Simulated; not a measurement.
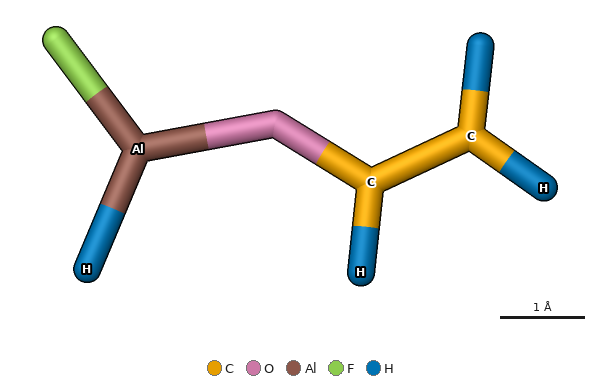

**Figure 1.** The structure as given in the input (stick view, seen on its broad side). Sticks mark near contacts. Bond lengths as drawn: Al–F 1.64 Å, Al–H 1.56 Å, Al–O 1.68 Å, C–C 1.32 Å, C–H 1.08 to 1.09 Å and C–O 1.35 Å.

# Geometry relaxation, with input and output: C2H4AlFO

System: C2H4AlFO.
Method: BLYP/cc-pV(D+d)Z, RKS, sfX2C.

The geometry comes from this level: PBE0-D4/def2-TZVP. Figures and captions count atoms from 1; the log counts them from 0 in places.

Input file:
```yaml
crystal:
  periodic: [false, false, false]
  atoms:
    - {symbol: C, position_ang: [-1.562000, -0.360100, 1.103900]}
    - {symbol: C, position_ang: [-0.728000, -0.312900, 0.075500]}
    - {symbol: O, position_ang: [0.490300, 0.256500, 0.139600]}
    - {symbol: Al, position_ang: [1.800800, 0.519300, -0.884800]}
    - {symbol: F, position_ang: [3.087600, 1.301600, -0.235000]}
    - {symbol: H, position_ang: [-1.297700, 0.065300, 2.064100]}
    - {symbol: H, position_ang: [-2.527700, -0.832200, 0.988500]}
    - {symbol: H, position_ang: [-0.999000, -0.743100, -0.888800]}
    - {symbol: H, position_ang: [1.824300, 0.059200, -2.380300]}
basis:
  gaussian:
    orbitals: cc-pV_D+d_Z.json
hamiltonian:
  xc: {name: BLYP}
  pseudopotentials: {relativity: scalar}
accuracy: low
relax:
  f_tol: 0.05
output: {orbitals: {seedname: orbitals}}
```

Launch command:
```bash
dft run job.yaml --threads 1 --pin off --max-ram 2610MiB --events-out events.jsonl --progress --plain --runs-dir runs
```

What the program printed:
```
The last accepted step is kept in runs//last_step.txt (removed where the run ends without a failure and the disk answers)
Functional definition: BLYP
  name "BLYP"
  parameter beta = 0.0042
  parameter a = 0.04918
  parameter b = 0.132
  parameter c = 0.2533
  parameter d = 0.349
  exchange = b88_x(beta = beta)
  correlation = lyp_c(a = a, b = b, c = c, d = d)
1166 factors; their error is unknown
mean field evaluation 1: about -13504.8915 eV, gradient 7.3e1 eV
mean field evaluation 2: about -13455.5571 eV, gradient 1.6e2 eV
mean field evaluation 4: about -13515.2840 eV, gradient 2.0e1 eV
mean field evaluation 8: about -13516.1169 eV, gradient 2.9e-1 eV
mean field evaluation 16: about -13516.0779 eV, gradient 2.2e-4 eV
mean field -13516.07793676 eV, -496.7067026494 hartree, gradient 1.1e-5 eV, S^2 0.000000; 0 other end points of the search recorded, 0 dependent functions left out
the calculation of the forces begins
reference -13516.07828403 eV, -496.7067154112 hartree; 23, 23 occupied and 76, 76 virtual orbitals, 1166 factors
relax step   1: F+E_penalty+E_count = -13516.07793676 eV  Δ(F+E_penalty+E_count) = +0.000e0 eV  max|allowed force component| = 7.296e-1 eV/Å  Δτ_max = 0.0000 Å  (28 SCF iters, accepted)
these checks for a lower state are left out or cut short: starts, cluster_reference, orbital_swaps, neighbouring_geometries, increment
1166 factors; their error is unknown
mean field -13516.13540648 eV, -496.7088146226 hartree, gradient 2.1e-5 eV, S^2 0.000000; 0 other end points of the search recorded, 0 dependent functions left out
the calculation of the forces begins
reference -13516.13575567 eV, -496.7088274549 hartree; 23, 23 occupied and 76, 76 virtual orbitals, 1166 factors
relax step   2: F+E_penalty+E_count = -13516.13540648 eV  Δ(F+E_penalty+E_count) = -5.747e-2 eV  max|allowed force component| = 4.717e-1 eV/Å  Δτ_max = 0.0326 Å  (32 SCF iters, accepted)
these checks for a lower state are left out or cut short: starts, cluster_reference, orbital_swaps, neighbouring_geometries, increment
1166 factors; their error is unknown
mean field evaluation 32: about -13516.1481 eV, gradient 2.2e-5 eV
mean field -13516.14808388 eV, -496.7092805084 hartree, gradient 2.2e-5 eV, S^2 0.000000; 0 other end points of the search recorded, 0 dependent functions left out
the calculation of the forces begins
reference -13516.14843405 eV, -496.7092933770 hartree; 23, 23 occupied and 76, 76 virtual orbitals, 1166 factors
relax step   3: F+E_penalty+E_count = -13516.14808388 eV  Δ(F+E_penalty+E_count) = -1.268e-2 eV  max|allowed force component| = 1.081e-1 eV/Å  Δτ_max = 0.0239 Å  (32 SCF iters, accepted)
these checks for a lower state are left out or cut short: starts, cluster_reference, orbital_swaps, neighbouring_geometries, increment
1166 factors; their error is unknown
mean field -13516.14870167 eV, -496.7093032116 hartree, gradient 2.2e-5 eV, S^2 0.000000; 0 other end points of the search recorded, 0 dependent functions left out
the calculation of the forces begins
reference -13516.14905168 eV, -496.7093160744 hartree; 23, 23 occupied and 76, 76 virtual orbitals, 1166 factors
relax step   4: F+E_penalty+E_count = -13516.14870167 eV  Δ(F+E_penalty+E_count) = -6.178e-4 eV  max|allowed force component| = 6.109e-2 eV/Å  Δτ_max = 0.0101 Å  (32 SCF iters, accepted)
these checks for a lower state are left out or cut short: starts, cluster_reference, orbital_swaps, neighbouring_geometries, increment
1166 factors; their error is unknown
mean field -13516.14884699 eV, -496.7093085520 hartree, gradient 2.2e-5 eV, S^2 0.000000; 0 other end points of the search recorded, 0 dependent functions left out
the calculation of the forces begins
reference -13516.14919700 eV, -496.7093214147 hartree; 23, 23 occupied and 76, 76 virtual orbitals, 1166 factors
relax step   5: F+E_penalty+E_count = -13516.14884699 eV  Δ(F+E_penalty+E_count) = -1.453e-4 eV  max|allowed force component| = 3.593e-2 eV/Å  Δτ_max = 0.0132 Å  (32 SCF iters, accepted)
1166 factors; their error is unknown
mean field evaluation 64: about -13516.1488 eV, gradient 1.9e-4 eV
```

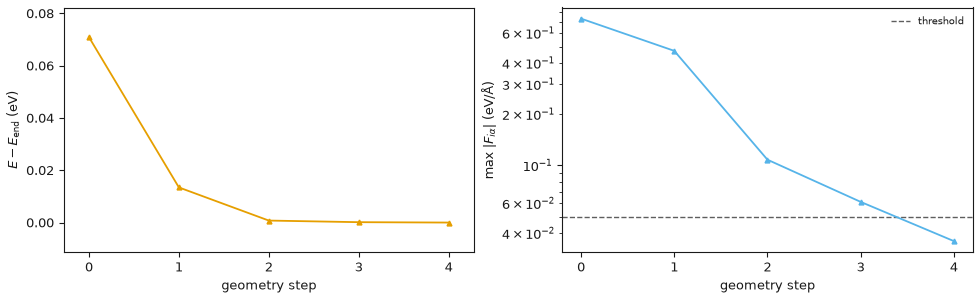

**Figure 2.** Progress of the relaxation, step by step (the first geometry is step 0 here and step 1 in the log).

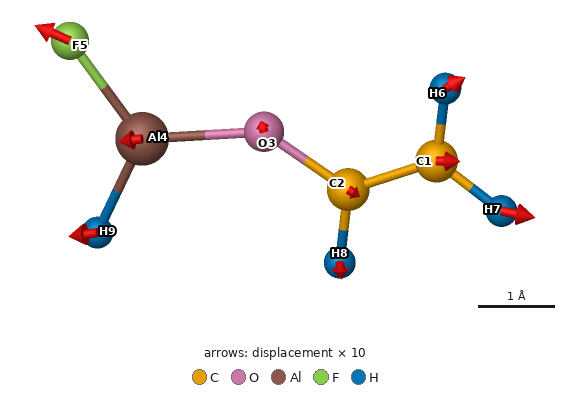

**Figure 3.** The starting structure with the displacements as red arrows, magnified 10 times (ball-and-stick view, seen at a tilt). The two geometries are laid on each other by the best rigid fit. The atom that moves furthest after the best rigid fit is F5 (0.052 Å). Largest moves by element: F 0.052 Å, H 0.047 Å, Al 0.033 Å, C 0.033 Å, O 0.016 Å. Distances before and after: O3–Al4 1.684 → 1.715 Å, Al4–F5 1.640 → 1.671 Å, C2–O3 1.346 → 1.377 Å, C1–C2 1.325 → 1.345 Å. The energy falls by 0.071 eV in 4 geometry steps. Largest force component: 0.73 eV/Å at the start, 0.036 eV/Å at the end. (Atoms are counted from 1 in the order of the input.)

```
mean field -13516.14884699 eV, -496.7093085520 hartree, gradient 2.6e-5 eV, S^2 0.000000; 1 other end points of the search recorded, 0 dependent functions left out
the calculation of the forces begins
reference -13516.14919700 eV, -496.7093214147 hartree; 23, 23 occupied and 76, 76 virtual orbitals, 1166 factors
Total energy: -13516.14919700 eV, -496.7093214147 hartree
Relativity: scalar
Atom 0 at    -1.588571    -0.366615     1.121868 Å, force     0.006564     0.001074    -0.004751 eV/Å
Atom 1 at    -0.744739    -0.320489     0.075558 Å, force     0.029368     0.002215    -0.035929 eV/Å
Atom 2 at     0.500189     0.262103     0.150326 Å, force    -0.025948    -0.006755     0.015208 eV/Å
Atom 3 at     1.825166     0.523936    -0.906223 Å, force     0.002728     0.002647     0.006467 eV/Å
Atom 4 at     3.133974     1.322745    -0.242499 Å, force     0.002777    -0.000029    -0.004081 eV/Å
Atom 5 at    -1.313412     0.065446     2.093299 Å, force     0.000830     0.003139     0.006971 eV/Å
Atom 6 at    -2.569745    -0.843301     1.006917 Å, force    -0.008045    -0.003973     0.000817 eV/Å
Atom 7 at    -1.009778    -0.752226    -0.908226 Å, force    -0.009212     0.002409     0.019466 eV/Å
Atom 8 at     1.855516     0.062002    -2.408319 Å, force     0.000938    -0.000728    -0.004169 eV/Å
Dipole moment:    -0.190607    -0.172988    -0.276139 e Å
```

Trajectory as extended XYZ (Å, eV, eV/Å), 5 frames, from step=1 to step=5:
```
9
Properties=species:S:1:pos:R:3:forces:R:3 step=1 energy=-13516.07794
C    -1.5620   -0.3601    1.1039   -0.4762  -0.0300   0.5819
C    -0.7280   -0.3129    0.0755   -0.1780  -0.2354  -0.4881
O     0.4903    0.2565    0.1396    0.4956   0.3698   0.4663
Al    1.8008    0.5193   -0.8848   -0.0494  -0.2488  -0.7296
F     3.0876    1.3016   -0.2350    0.7121   0.4304   0.3547
H    -1.2977    0.0653    2.0641    0.1331   0.2184   0.4939
H    -2.5277   -0.8322    0.9885   -0.5131  -0.2456  -0.0462
H    -0.9990   -0.7431   -0.8888   -0.1356  -0.2292  -0.5277
H     1.8243    0.0592   -2.3803    0.0115  -0.0297  -0.1052
9
Properties=species:S:1:pos:R:3:forces:R:3 step=2 energy=-13516.13541
C    -1.5781   -0.3637    1.1169   -0.0435   0.0198   0.1139
C    -0.7367   -0.3179    0.0731   -0.2579  -0.1477  -0.1037
O     0.4975    0.2576    0.1337    0.0554   0.1207   0.3004
Al    1.8192    0.5258   -0.8955   -0.0726  -0.1853  -0.4717
F     3.1142    1.3121   -0.2368    0.4155   0.2554   0.2148
H    -1.3076    0.0683    2.0853    0.0431   0.0582   0.1271
H    -2.5552   -0.8397    1.0043   -0.1323  -0.0678  -0.0236
H    -1.0129   -0.7533   -0.9012   -0.0207  -0.0540  -0.1365
H     1.8481    0.0644   -2.3971    0.0130   0.0009  -0.0207
9
Properties=species:S:1:pos:R:3:forces:R:3 step=3 energy=-13516.14808
C    -1.5873   -0.3642    1.1234    0.0333   0.0091   0.0162
C    -0.7487   -0.3222    0.0718   -0.0786  -0.0517  -0.0313
O     0.4957    0.2561    0.1316   -0.0086   0.0200   0.0849
Al    1.8312    0.5246   -0.9038   -0.0437  -0.0384  -0.1081
F     3.1330    1.3245   -0.2353    0.0603   0.0357   0.0423
H    -1.3075    0.0679    2.0943   -0.0018   0.0006  -0.0169
H    -2.5694   -0.8419    1.0152    0.0089   0.0061  -0.0038
H    -1.0268   -0.7602   -0.9058    0.0183   0.0161   0.0073
H     1.8685    0.0689   -2.4087    0.0119   0.0025   0.0093
9
Properties=species:S:1:pos:R:3:forces:R:3 step=4 energy=-13516.14870
C    -1.5857   -0.3650    1.1230   -0.0167  -0.0192  -0.0342
C    -0.7492   -0.3237    0.0701    0.0251   0.0308   0.0611
O     0.4955    0.2588    0.1413   -0.0046  -0.0073  -0.0171
Al    1.8264    0.5246   -0.9058   -0.0067  -0.0032  -0.0019
F     3.1311    1.3229   -0.2337    0.0046   0.0018  -0.0010
H    -1.3052    0.0695    2.0919    0.0064   0.0018  -0.0022
H    -2.5675   -0.8418    1.0143   -0.0160  -0.0033   0.0089
H    -1.0217   -0.7579   -0.9096    0.0042  -0.0011  -0.0080
H     1.8649    0.0662   -2.4087    0.0039  -0.0002  -0.0056
9
Properties=species:S:1:pos:R:3:forces:R:3 step=5 energy=-13516.14885
C    -1.5886   -0.3666    1.1219    0.0066   0.0011  -0.0048
C    -0.7447   -0.3205    0.0756    0.0294   0.0022  -0.0359
O     0.5002    0.2621    0.1503   -0.0259  -0.0068   0.0152
Al    1.8252    0.5239   -0.9062    0.0027   0.0026   0.0065
F     3.1340    1.3227   -0.2425    0.0028   0.0000  -0.0041
H    -1.3134    0.0654    2.0933    0.0008   0.0031   0.0070
H    -2.5697   -0.8433    1.0069   -0.0080  -0.0040   0.0008
H    -1.0098   -0.7522   -0.9082   -0.0092   0.0024   0.0195
H     1.8555    0.0620   -2.4083    0.0009  -0.0007  -0.0042
```

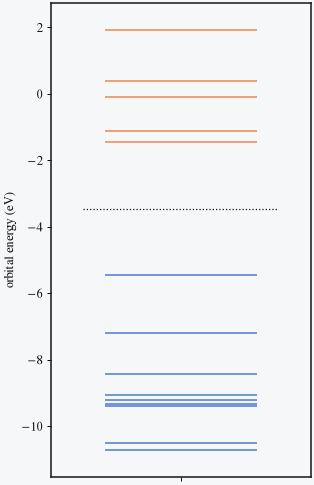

**Figure 4.** Orbital energies near the frontier; the dotted line parts filled from empty levels, and levels within 0.02 eV of each other stand side by side. Highest filled −5.47 eV, lowest empty −1.45 eV, 4.02 eV apart.

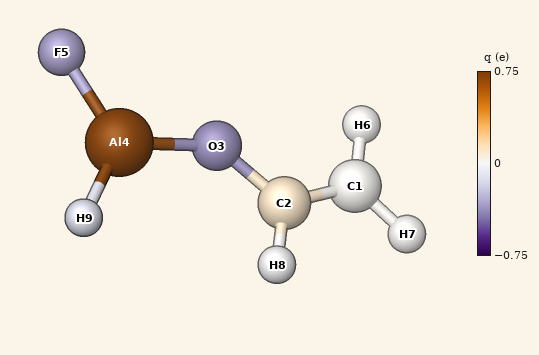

**Figure 5.** Mulliken charges, as the colour of each atom (ball-and-stick view, seen at a tilt; atoms are numbered from 1 in the order of the input). By element: C +0.01 to +0.11, O −0.39, Al +0.72, F −0.34 and H −0.10 to 0.00 e.

Results in brief:

```json
{"quantity": "outcome", "value": "converged"}
{"quantity": "total energy", "value": "−496.709321 hartree"}
{"quantity": "basis functions", "value": "99"}
{"quantity": "largest force", "value": "0.046 eV/Å"}
{"quantity": "SCF solution under orbital rotations", "value": "stable"}
{"quantity": "HOMO", "value": "−5.47 eV"}
{"quantity": "LUMO", "value": "−1.45 eV"}
{"quantity": "dipole moment", "value": "1.81 D"}
{"quantity": "hardware", "value": "1 thread of AMD EPYC (Zen 5), 64 GiB of memory available, shared host"}
{"quantity": "wall time", "value": "9.3 s"}
{"quantity": "peak memory", "value": "0.28 GiB"}
```

Remarks:

The input asks for low accuracy.
